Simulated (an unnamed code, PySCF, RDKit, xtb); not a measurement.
# Which structure has the formula [NO2]+?

Given the formula [NO2]+ (charge +1) and nothing else, which arrangement of the atoms is the most stable in the gas at 298.15 K, and what are its properties?

Plan: many cheap relaxations first (GFN2-xTB), then density-functional screening, relaxation at PBE-D3(BJ)/def2-SVP, vibrations and a final energy. The numbers are computed, not measured.

3 further runs of the same task are left out: 1 that didn't finish, 2 set aside as unsound or not needed.

## Step 1: Candidates

A program enumerates the bonding patterns with one Lewis structure each (two rings at most, one unusual centre or charged pair), with their diastereomers. O–O, O–halogen and N–halogen bonds and N–N–N chains are not drawn. That gives 1 candidate.

```
label    SMILES     spin
 c896  O=[N+]=O  singlet
```

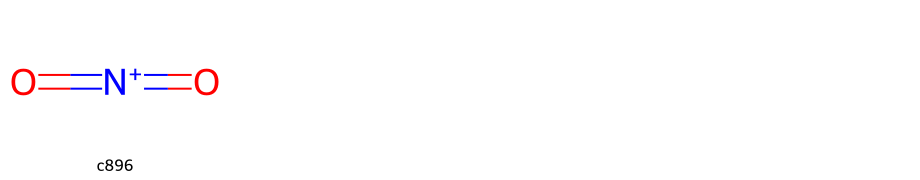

Structural formulas of the candidates.

Candidates are built by distance geometry, with a force field where one applies, in up to four conformers (letters a to d). 2 starts with atoms placed at random are added, to find patterns that the rules miss.

## Step 2: First filter: tight binding

All 3 starts are relaxed the same way. One of them, c896a (enumerated, embedded by distance geometry and MMFF94), in full:

start.xyz

```xyz
3
c896a
N     -3.653189    -0.512543    -2.565157
O     -3.358681     0.228425    -1.429493
O     -3.884336    -1.329362    -3.769004
```

Launch:

```
$ xtb start.xyz --gfn 2 --opt --chrg 1
```

The log of the run, cut to the lines that bear on the results:

```text
* xtb version 6.7.1
[...]
          :  # basis functions                  12          :
[...]
          :  # electrons                        16          :
[...]
          :  Hamiltonian                  GFN2-xTB          :
[...]
          :  net charge                          1          :
          :  unpaired electrons                  0          :
[...]
   *** convergence criteria satisfied after 13 iterations ***
[...]
   *** GEOMETRY OPTIMIZATION CONVERGED AFTER 11 ITERATIONS ***
[...]
   *** convergence criteria satisfied after 3 iterations ***
[...]
         ::                     SUMMARY                     ::
         :::::::::::::::::::::::::::::::::::::::::::::::::::::
         :: total energy             -10.419468650626 Eh    ::
         :: gradient norm              0.000090297024 Eh/a0 ::
         :: HOMO-LUMO gap              7.384987364746 eV    ::
         ::.................................................::
         :: SCC energy               -10.522961972082 Eh    ::
         :: -> isotropic ES            0.212295064908 Eh    ::
         :: -> anisotropic ES          0.000218753151 Eh    ::
         :: -> anisotropic XC          0.006017682421 Eh    ::
         :: -> dispersion             -0.000490476437 Eh    ::
         :: repulsion energy           0.103493321456 Eh    ::
         :: add. restraining           0.000000000000 Eh    ::
         :: total charge               1.000000000000 e     ::
         :::::::::::::::::::::::::::::::::::::::::::::::::::::
[...]
         8        2.0000           -0.8834309             -24.0394 (HOMO)
         9                         -0.6120376             -16.6544 (LUMO)
[...]
     #   Z          covCN         q      C6AA      α(0)
     1   7 N        1.846     0.846    11.033     4.923
     2   8 O        0.924     0.077    14.102     5.036
     3   8 O        0.924     0.077    14.102     5.036
[...]
     #   Z sym  total        # sym  WBO       # sym  WBO       # sym  WBO
 ---------------------------------------------------------------------------
     1   7 N    3.976 --     2 O    1.988     3 O    1.988
     2   8 O    2.620 --     1 N    1.988     3 O    0.632
     3   8 O    2.620 --     1 N    1.988     2 O    0.632
 ---------------------------------------------------------------------------
[...]
molecular dipole:
                 x           y           z       tot (Debye)
 q only:       -6.864      -1.016      -4.890
   full:       -6.864      -1.016      -4.890      21.576
molecular quadrupole (traceless):
[...]
          | TOTAL ENERGY              -10.419468650626 Eh   |
          | GRADIENT NORM               0.000090297024 Eh/α |
          | HOMO-LUMO GAP               7.384987364746 eV   |
           -------------------------------------------------
[...]
```

## Step 3: Distinct minima at GFN2-xTB

3 of the 3 relaxations converged; 1 ended on a minimum already found. 2 distinct structures remain:

```
label   start  SMILES after     spin  energy (kcal/mol)
c896a   drawn      O=[N+]=O  singlet                0.0
 c352  random   [N][O][O] ‡  singlet               98.0
```

‡ marks the bonded skeleton alone, with all bonds drawn single: no Lewis structure was assigned that passes a check against the bond lengths.

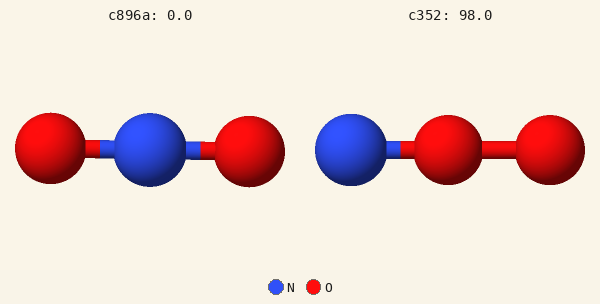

The 2 lowest minima that did not fall apart, with their GFN2-xTB energies in kcal/mol.

## Step 4: Single points on the low minima

A choice of the minima (the low ones first, few conformers of a pattern, up to a cap) and the lowest that fell apart get a single point at r2SCAN-D4/def2-SVP on the tight-binding geometry, and one at HF/STO-3G for comparison. The lowest singlets are also tried as triplets at the same geometry (label ending in t). The first, c896a:

input.yaml

```yaml
crystal:
  periodic: [false, false, false]
  atoms:
    - {symbol: "N", position_ang: [-3.632063, -0.537824, -2.587878]}
    - {symbol: O, position_ang: [-3.431538, 0.056456, -1.695383]}
    - {symbol: O, position_ang: [-3.832605, -1.132112, -3.480393]}
basis:
  gaussian: {orbitals: def2-SVP}
total_charge: 1
hamiltonian: {xc: {name: r2SCAN}, dispersion: d4}
scf: {lower_state_search: off}
```

Launch:

```
$ dft run input.yaml --threads 1 --pin off --max-ram 2610MiB --events-out events.jsonl --progress --plain --runs-dir runs
```

The log of the run:

```text
Warning: RAYON_NUM_THREADS=1 ignored (pool sized by the plan → 1); use --threads N
Functional definition: r2SCAN
  name "r2SCAN"
  parameter k0 = 0.174
  parameter k1 = 0.065
  parameter a1 = 4.9479
  exchange = r2scan_x(k0 = k0, k1 = k1, a1 = a1)
  correlation = r2scan_c
these checks for a lower state are left out or cut short: stability, starts, cluster_reference, orbital_swaps, neighbouring_geometries, increment
458 factors; their error is unknown
mean field evaluation 1: about -5560.3386 eV, gradient 4.7e1 eV
mean field evaluation 2: about -5556.4166 eV, gradient 6.9e1 eV
mean field evaluation 4: about -5563.8916 eV, gradient 4.3e-1 eV
mean field evaluation 8: about -5563.8814 eV, gradient 5.1e-2 eV
mean field -5563.88140115 eV, -204.4688701582 hartree, gradient 4.0e-6 eV, S^2 0.000000; 0 other end points of the search recorded, 0 dependent functions left out
reference -5563.88140318 eV, -204.4688702326 hartree; 11, 11 occupied and 31, 31 virtual orbitals, 458 factors
Total energy: -5563.88570906 eV, -204.4690284707 hartree
Checks for a lower state left out: stability, starts, cluster_reference, orbital_swaps, neighbouring_geometries, increment
```

It took 1.7 s on 1 thread of AMD EPYC (Zen 3), shared host.

Relative energies in kcal/mol, each column from its lowest structure that stays in one piece:

```
 label       SMILES     spin  GFN2-xTB  HF/STO-3G  r2SCAN-D4/def2-SVP
 c896a     O=[N+]=O  singlet       0.0        0.0                 0.0
  c352  [N][O][O] ‡  singlet      98.0       92.4               116.4
c896at     O=[N+]=O  triplet         –          –               153.5
 c352t  [N][O][O] ‡  triplet         –          –               214.3
```

‡ marks the bonded skeleton alone, with all bonds drawn single: no Lewis structure was assigned that passes a check against the bond lengths.

## Step 5: Refinement at PBE-D3(BJ)/def2-SVP

3 candidates are relaxed at PBE-D3(BJ)/def2-SVP (chosen among the lowest in one piece, with other spins of them). The first, c896a:

run.py

```python
# O=[N+]=O
from pyscf import gto, dft
from pyscf.geomopt.geometric_solver import kernel as optimise

mol = gto.M(
    atom=[
    ('N', (-3.632063, -0.537824, -2.587878)),
    ('O', (-3.431538, 0.056456, -1.695383)),
    ('O', (-3.832605, -1.132112, -3.480393)),
],
    verbose=3,
    basis='def2-svp',
    charge=1,
    max_memory=1860,
)

mf = dft.RKS(mol)
mf.xc = 'pbe'
mf = mf.density_fit(auxbasis='def2-universal-jkfit')
mf.grids.level = 4
mf.max_cycle = 100
mf.conv_tol = 1e-10
mf.disp = 'd3bj'
converged, mol_eq = optimise(mf, maxsteps=100, convergence_set='GAU_TIGHT')
print('converged:', converged)
print(mol_eq.tostring())

mf.reset(mol_eq)
mol = mol_eq
mf.kernel()
if not mf.converged:
    mf = mf.newton().run(mf.mo_coeff, mf.mo_occ)
e_tot = mf.e_tot
print('E(%s) = %.9f' % ('PBE', e_tot))
```

Launch:

```
$ OMP_NUM_THREADS=1 python run.py
```

The log of the run:

```text
#|     Arguments passed to driver run_optimizer():      |#
convergence_set           GAU_TIGHT
maxiter                   100
----------------------------------------------------------
Custom engine selected.
Bonds will be generated from interatomic distances less than 1.20 times sum of covalent radii
9 internal coordinates being used (instead of 9 Cartesians)
Internal coordinate system (atoms numbered from 1):
Distance 1-2
Distance 1-3
LinearAngleX 2-1-3
LinearAngleY 2-1-3
Translation-X 1-3
Translation-Y 1-3
Translation-Z 1-3
Rotation-A 1-3
Rotation-B 1-3
Rotation-C 1-3
> ===== Optimization Info: ====
> Job type: Energy minimization
> Maximum number of optimization cycles: 100
> Initial / maximum trust radius (Angstrom): 0.100 / 0.300
> Convergence Criteria:
> Will converge when all 5 criteria are reached:
>  |Delta-E| < 1.00e-06
>  RMS-Grad  < 1.00e-05
>  Max-Grad  < 1.50e-05
>  RMS-Disp  < 4.00e-05
>  Max-Disp  < 6.00e-05
> === End Optimization Info ===

Geometry optimization cycle 1
Cartesian coordinates (Angstrom)
 Atom        New coordinates             dX        dY        dZ
   N  -3.632063  -0.537824  -2.587878    0.000000  0.000000  0.000000
   O  -3.431538   0.056456  -1.695383    0.000000 -0.000000  0.000000
   O  -3.832605  -1.132112  -3.480393    0.000000  0.000000  0.000000

WARN: Mole.unit (angstrom) is changed to Bohr

converged SCF energy = -204.384870822257
--------------- DFRKS_Scanner gradients ---------------
         x                y                z
0 N     0.0000136314     0.0000380661     0.0000576064
1 O    -0.0208884080    -0.0619022906    -0.0929660246
2 O     0.0208747768     0.0618642257     0.0929084191
----------------------------------------------
cycle 1: E = -204.384870822  dE = -204.385  norm(grad) = 0.160642
Step    0 : Gradient = 9.275e-02/1.136e-01 (rms/max) Energy = -204.3848708223
Hessian Eigenvalues: 5.00000e-02 5.00000e-02 5.00000e-02 ... 2.50000e-01 1.86263e+00 1.86289e+00

Geometry optimization cycle 2
Cartesian coordinates (Angstrom)
 Atom        New coordinates             dX        dY        dZ
   N  -3.632067  -0.537826  -2.587882   -0.000004 -0.000002 -0.000004
   O  -3.425608   0.074038  -1.668979    0.005930  0.017582  0.026404
   O  -3.838531  -1.149692  -3.506793   -0.005926 -0.017580 -0.026400
converged SCF energy = -204.39293382303
--------------- DFRKS_Scanner gradients ---------------
         x                y                z
0 N     0.0000039494     0.0000102357     0.0000156489
1 O    -0.0041089990    -0.0121788323    -0.0182890693
2 O     0.0041050495     0.0121685968     0.0182734197
----------------------------------------------
cycle 2: E = -204.392933823  dE = -0.008063  norm(grad) = 0.0315997
Step    1 : Displace = 2.635e-02/3.227e-02 (rms/max) Trust = 1.000e-01 (=) Grad = 1.824e-02/2.235e-02 (rms/max) E (change) = -204.3929338230 (-8.063e-03) Quality = 1.164
Hessian Eigenvalues: 5.00000e-02 5.00000e-02 5.00000e-02 ... 2.50000e-01 1.49634e+00 1.86276e+00

Geometry optimization cycle 3
Cartesian coordinates (Angstrom)
 Atom        New coordinates             dX        dY        dZ
   N  -3.632068  -0.537826  -2.587884   -0.000001 -0.000001 -0.000002
   O  -3.424178   0.078375  -1.662529    0.001429  0.004338  0.006450
   O  -3.839959  -1.154029  -3.513241   -0.001428 -0.004337 -0.006448
converged SCF energy = -204.393312726154
--------------- DFRKS_Scanner gradients ---------------
         x                y                z
0 N     0.0000011716     0.0000030692     0.0000046850
1 O    -0.0005932321    -0.0017610347    -0.0026424795
2 O     0.0005920605     0.0017579656     0.0026377943
----------------------------------------------
cycle 3: E = -204.393312726  dE = -0.000378903  norm(grad) = 0.00456452
Step    2 : Displace = 6.452e-03/7.903e-03 (rms/max) Trust = 1.414e-01 (+) Grad = 2.635e-03/3.230e-03 (rms/max) E (change) = -204.3933127262 (-3.789e-04) Quality = 1.136
Hessian Eigenvalues: 5.00000e-02 5.00000e-02 5.00000e-02 ... 2.50000e-01 1.28020e+00 1.86276e+00

Geometry optimization cycle 4
Cartesian coordinates (Angstrom)
 Atom        New coordinates             dX        dY        dZ
   N  -3.632069  -0.537827  -2.587884   -0.000000 -0.000000 -0.000001
   O  -3.423961   0.079149  -1.661462    0.000218  0.000774  0.001067
   O  -3.840177  -1.154802  -3.514308   -0.000217 -0.000773 -0.001066
converged SCF energy = -204.393321133776
--------------- DFRKS_Scanner gradients ---------------
         x                y                z
0 N     0.0000003046     0.0000008167     0.0000012425
1 O    -0.0000205757    -0.0000639127    -0.0000937449
2 O     0.0000202711     0.0000630960     0.0000925023
----------------------------------------------
cycle 4: E = -204.393321134  dE = -8.40762e-06  norm(grad) = 0.00016201
Step    3 : Displace = 1.089e-03/1.334e-03 (rms/max) Trust = 2.000e-01 (+) Grad = 9.354e-05/1.153e-04 (rms/max) E (change) = -204.3933211338 (-8.408e-06) Quality = 1.033
Hessian Eigenvalues: 4.99979e-02 5.00000e-02 5.00000e-02 ... 2.50000e-01 1.23479e+00 1.86276e+00

Geometry optimization cycle 5
Cartesian coordinates (Angstrom)
 Atom        New coordinates             dX        dY        dZ
   N  -3.632069  -0.537827  -2.587885   -0.000000 -0.000000 -0.000000
   O  -3.423976   0.079219  -1.661445   -0.000016  0.000070  0.000017
   O  -3.840161  -1.154872  -3.514325    0.000016 -0.000070 -0.000017
converged SCF energy = -204.393321143763
--------------- DFRKS_Scanner gradients ---------------
         x                y                z
0 N     0.0000001180     0.0000003197     0.0000004857
1 O     0.0000004267    -0.0000016818    -0.0000002891
2 O    -0.0000005447     0.0000013621    -0.0000001967
----------------------------------------------
cycle 5: E = -204.393321144  dE = -9.98739e-09  norm(grad) = 2.37422e-06
Step    4 : Displace = 4.011e-05/4.919e-05 (rms/max) Trust = 2.828e-01 (+) Grad = 1.371e-06/1.759e-06 (rms/max) E (change) = -204.3933211438 (-9.987e-09) Quality = 0.927
Hessian Eigenvalues: 4.86464e-02 5.00000e-02 5.00000e-02 ... 2.50000e-01 1.24358e+00 1.86275e+00

Geometry optimization cycle 6
Cartesian coordinates (Angstrom)
 Atom        New coordinates             dX        dY        dZ
   N  -3.632069  -0.537827  -2.587885   -0.000000 -0.000000 -0.000000
   O  -3.424000   0.079262  -1.661467   -0.000024  0.000043 -0.000022
   O  -3.840137  -1.154915  -3.514302    0.000024 -0.000043  0.000022
converged SCF energy = -204.393321143131
--------------- DFRKS_Scanner gradients ---------------
         x                y                z
0 N    -0.0000013279    -0.0000039495    -0.0000059271
1 O     0.0000017767     0.0000022962     0.0000056984
2 O    -0.0000004488     0.0000016532     0.0000002287
----------------------------------------------
cycle 6: E = -204.393321143  dE = 6.32326e-10  norm(grad) = 9.81734e-06
Step    5 : Displace = 8.255e-07/1.039e-06 (rms/max) Trust = 3.000e-01 (+) Grad = 5.668e-06/7.245e-06 (rms/max) E (change) = -204.3933211431 (+6.323e-10) Quality = -4.368
Hessian Eigenvalues: 4.86464e-02 5.00000e-02 5.00000e-02 ... 2.50000e-01 1.24358e+00 1.86275e+00
Converged! =D

converged: True
N          -3.63206865       -0.53782667       -2.58788464
O          -3.42400039        0.07926201       -1.66146690
O          -3.84013696       -1.15491539       -3.51430245
converged SCF energy = -204.393321143203
E(PBE) = -204.393321143
```

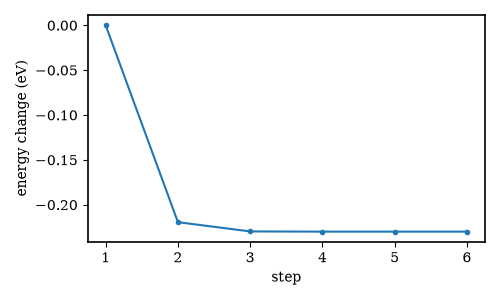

Energy along the run, all evaluated steps.

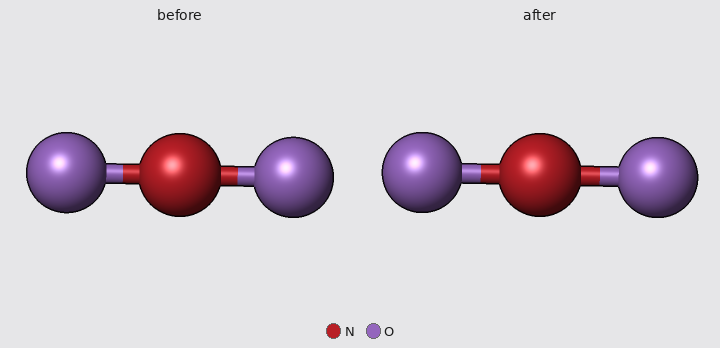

Before and after, at one scale.

After the run. Bond lengths: N1–O2 1.132 Å, N1–O3 1.132 Å. Angles: O2–N1–O3 180.0°.

## Step 6: Ranking at PBE-D3(BJ)/def2-SVP

```
 label     spin  r2SCAN-D4/def2-SVP (kcal/mol)  PBE-D3(BJ)/def2-SVP, relaxed (kcal/mol)
 c896a  singlet                            0.0                                      0.0
c896at  triplet                          153.5                                     79.3
  c352  singlet                          116.4                                    106.8
```

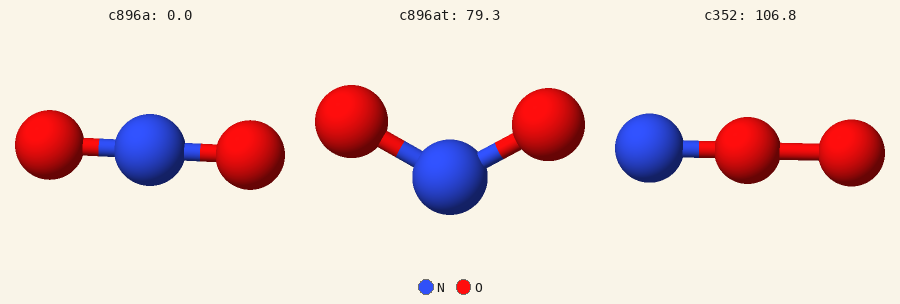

The relaxed structures, with energies at PBE-D3(BJ)/def2-SVP in kcal/mol.

## Step 7: Harmonic analysis of the finalists

The lowest few in one piece go on as finalists. Harmonic vibrations at PBE-D3(BJ)/def2-SVP test each finalist and give the zero-point energy and the thermal terms. The first, c896a:

input.yaml

```yaml
crystal:
  periodic: [false, false, false]
  atoms:
    - symbol: "N"
      position_ang: [0.000000, 0.000000, 0.000000]
    - symbol: O
      position_ang: [0.000000, 0.000000, 1.132405]
    - symbol: O
      position_ang: [0.000000, 0.000000, -1.132405]
basis:
  gaussian:
    orbitals: def2-SVP
total_charge: 1
hamiltonian:
  xc: {name: PBE}
  dispersion: d3bj
scf:
  lower_state_search: off
phonons: {}
```

Launch:

```
$ dft run input.yaml --threads 1 --pin off --max-ram 2610MiB --events-out events.jsonl --progress --plain --runs-dir runs
```

The log of the run, cut to the lines that bear on the results:

```text
Warning: RAYON_NUM_THREADS=1 ignored (pool sized by the plan → 1); use --threads N
Functional definition: PBE
  name "PBE"
[...]
458 factors; their error is unknown
[...]
mean field -5561.80055340 eV, -204.3924004137 hartree, gradient 4.8e-6 eV, S^2 0.000000; 0 other end points of the search recorded, 0 dependent functions left out
[...]
reference -5561.80056400 eV, -204.3924008033 hartree; 11, 11 occupied and 31, 31 virtual orbitals, 458 factors
[...]
458 factors; their error is unknown
[...]
mean field -5561.80051379 eV, -204.3923989579 hartree, gradient 1.7e-6 eV, S^2 0.000000; 0 other end points of the search recorded, 0 dependent functions left out
[...]
reference -5561.80052439 eV, -204.3923993475 hartree; 11, 11 occupied and 31, 31 virtual orbitals, 458 factors
[...]
458 factors; their error is unknown
[...]
reference -5561.80021405 eV, -204.3923879427 hartree; 11, 11 occupied and 31, 31 virtual orbitals, 458 factors
[...]
458 factors; their error is unknown
mean field -5561.80018933 eV, -204.3923870343 hartree, gradient 1.8e-6 eV, S^2 0.000000; 0 other end points of the search recorded, 0 dependent functions left out
[...]
reference -5561.80019993 eV, -204.3923874239 hartree; 11, 11 occupied and 31, 31 virtual orbitals, 458 factors
Total energy: -5561.82461967 eV, -204.3932848329 hartree
Atom 0 at     0.000000     0.000000     0.000000 Å, force    -0.000000     0.000000     0.000000 eV/Å
Atom 1 at     0.000000     0.000000     1.132405 Å, force     0.000000     0.000000     0.000560 eV/Å
Atom 2 at     0.000000     0.000000    -1.132405 Å, force     0.000000    -0.000000    -0.000560 eV/Å
Dipole moment:     0.000000     0.000000    -0.000000 e Å
Vibrations: 594.85 594.85 1424.00 2468.99 cm⁻¹, zero-point energy 0.315086 eV
Checks for a lower state left out: stability, starts, cluster_reference, orbital_swaps, neighbouring_geometries, increment
```

It took 14 s on 1 thread of AMD EPYC (Zen 3), shared host.

## Step 8: Thermal terms of the finalists

At 298.15 K and 1 atm, ideal gas, rigid rotor and harmonic oscillator:

```
 label       SMILES     spin  point group  lowest mode (cm⁻¹)  zero-point (kcal/mol)  G − E (kcal/mol)
 c896a     O=[N+]=O  singlet          D∞h                 595                    7.3              -5.8
c896at     O=[N+]=O  triplet          C2v                 648                    4.6             -10.4
  c352  [N][O][O] ‡  singlet          C∞v                 469                    5.7              -7.8
```

‡ marks the bonded skeleton alone, with all bonds drawn single: no Lewis structure was assigned that passes a check against the bond lengths.

## Step 9: Last filter: a higher level

Each finalist gets a single point at CCSD(T)/def2-TZVPP.

c896a, CCSD(T)/def2-TZVPP:

input.yaml

```yaml
crystal:
  periodic: [false, false, false]
  atoms:
    - {symbol: "N", position_ang: [0.000000, 0.000000, 0.000000]}
    - {symbol: O, position_ang: [0.000000, 0.000000, 1.132405]}
    - {symbol: O, position_ang: [0.000000, 0.000000, -1.132405]}
basis:
  gaussian: {orbitals: def2-TZVPP}
total_charge: 1
correlation: {method: ccsd_t, frozen_orbitals: {O: 1, "N": 1}}
```

Launch:

```
$ dft run input.yaml --threads 1 --pin off --max-ram 2610MiB --events-out events.jsonl --progress --plain --runs-dir runs
```

The log of the run, cut to the lines that bear on the results:

```text
Warning: RAYON_NUM_THREADS=1 ignored (pool sized by the plan → 1); use --threads N
Functional definition: HF
  name "HF"
[...]
615 factors; integrals over basis functions are off by at most 1.1e-3 eV
[...]
mean field -5544.78034294 eV, -203.7669192160 hartree, gradient 9.0e-7 eV, S^2 0.000000; 0 other end points of the search recorded, 0 dependent functions left out; unrestricted orbitals would lower it
3 core orbitals not correlated: weight in the atoms' cores, before any rotation towards them, 1.000 or more for the frozen orbitals, at most 0.000 for the correlated occupied ones
reference -5544.78034294 eV, -203.7669192160 hartree; 8, 8 occupied and 82, 82 virtual orbitals, 615 factors
second order -18.89893043 eV of doubles, -0.00000000 eV of singles
cycle   1  -16.74513441 eV  change     2.2e0 eV  update   1.8e-1
[...]
cycle   9  -17.89360239 eV  change   -1.4e-5 eV  update   8.2e-6
perturbative correction -1.11464257 eV, -0.0409623590 hartree
Total energy: -5563.78858790 eV, -204.4654593341 hartree
```

Run time: 8.5 s. Hardware: 1 thread of AMD EPYC (Zen 3), shared host.

[end of part 1 of 2]
